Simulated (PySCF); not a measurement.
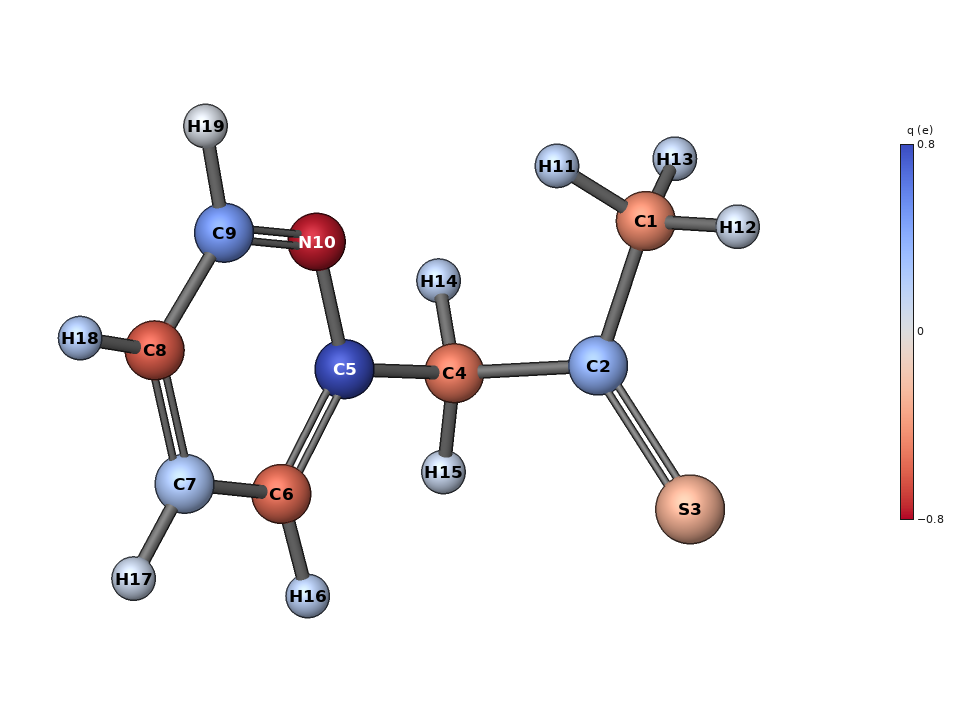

Atoms are coloured by their ESP-fitted charges. The computed structure is the end point of a GFN2-xTB optimisation. No frequency run is at hand to confirm it as a minimum. Properties computed with PBE0/pcSseg-1, gas phase (PySCF 2.14.0).

**Which atom carries the highest charge (most positive or least negative)?**

C5 (0.79 e).

**And the lowest?**

N10 (−0.76 e).

List the ESP-fitted charges.

| atom | value (e) |
| --- | --- |
| C1 | −0.44 |
| C2 | 0.37 |
| S3 | −0.29 |
| C4 | −0.51 |
| C5 | 0.79 |
| C6 | −0.56 |
| C7 | 0.25 |
| C8 | −0.61 |
| C9 | 0.50 |
| N10 | −0.76 |
| H11 | 0.18 |
| H12 | 0.10 |
| H13 | 0.14 |
| H14 | 0.18 |
| H15 | 0.12 |
| H16 | 0.19 |
| H17 | 0.10 |
| H18 | 0.22 |
| H19 | 0.04 |

The PBE0/pcSseg-1 NMR shielding run behind this (19 atoms in its input) took 48 s of wall time on one thread (processor not recorded).
